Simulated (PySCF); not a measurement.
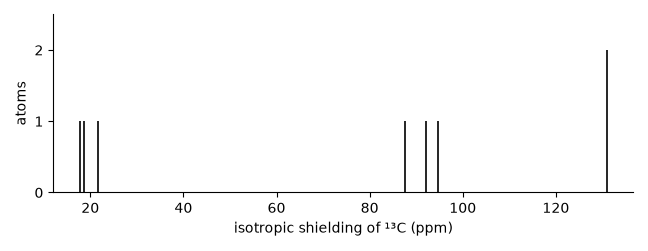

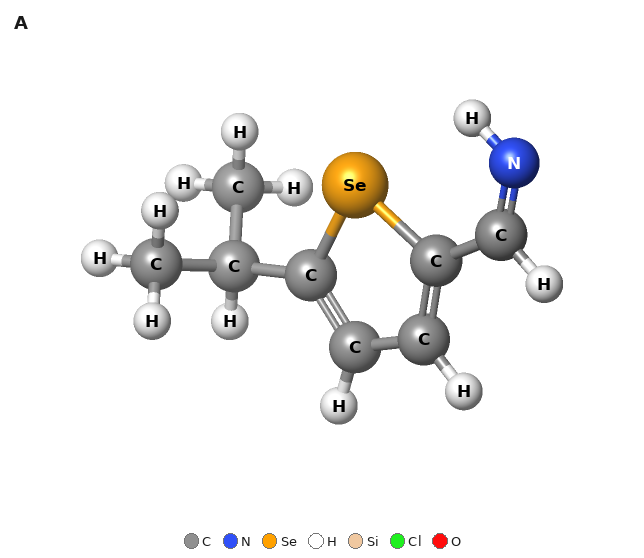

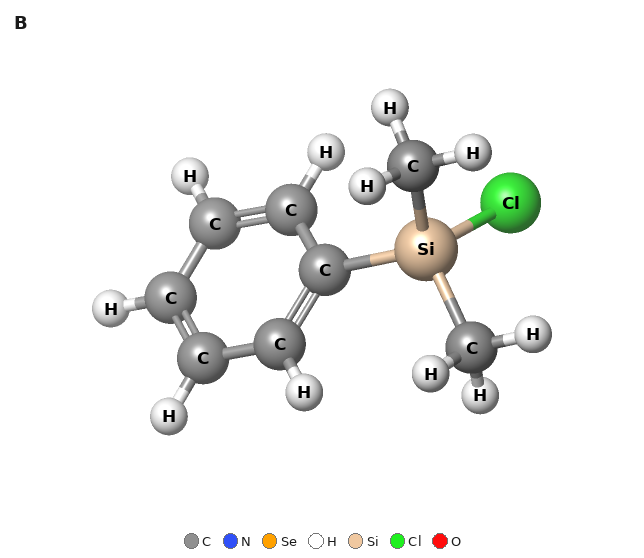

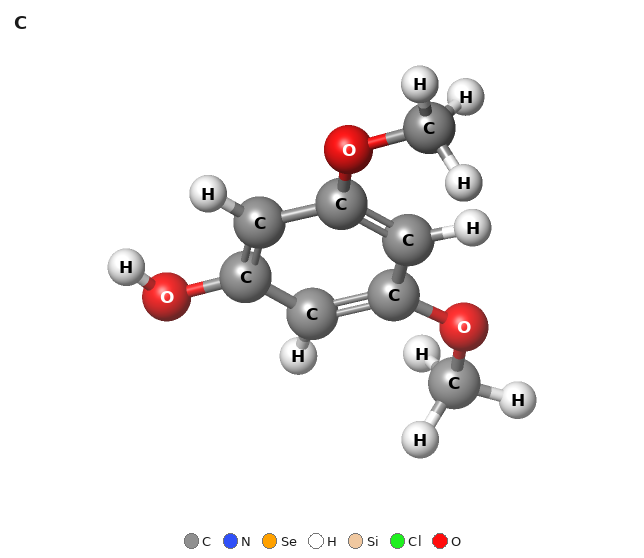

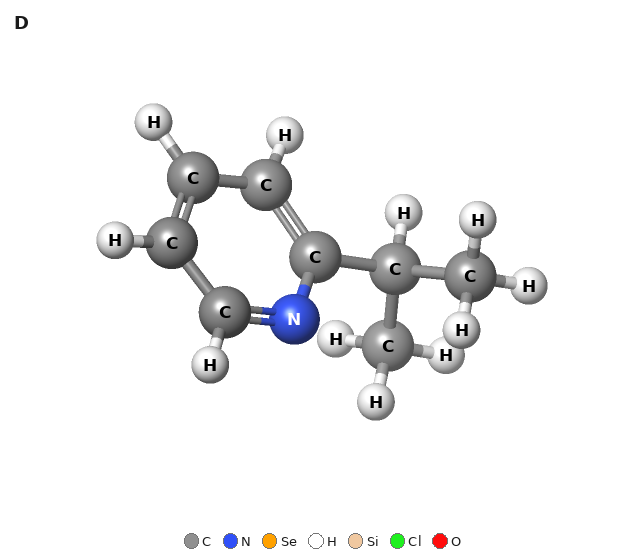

The sticks are computed shieldings of one of the molecules, for one fixed geometry (GFN2-xTB) with near-equal lines merged to their mean. Low shielding means a high chemical shift. Method: GIAO PBE0/pcSseg-1 NMR shielding, non-relativistic, gas phase (PySCF 2.14.0).

Which molecule gives this pattern?

C, `COc1cc(O)cc(OC)c1`. Its 8 C atoms give lines at 17.7, 18.7, 21.8, 87.7, 92.1, 94.6, 131.0 (2 atoms) ppm.

The geometry is semi-empirical. Around Se such bond lengths and angles can be off by a tenth of an ångström or more and by several degrees, and values that hang on the shape move with them.

Cost: 4 timed runs behind this (PBE0/pcSseg-1 NMR shielding; inputs of 20 to 21 atoms) took 32 to 68 s of wall time each, on one thread (processor not recorded).
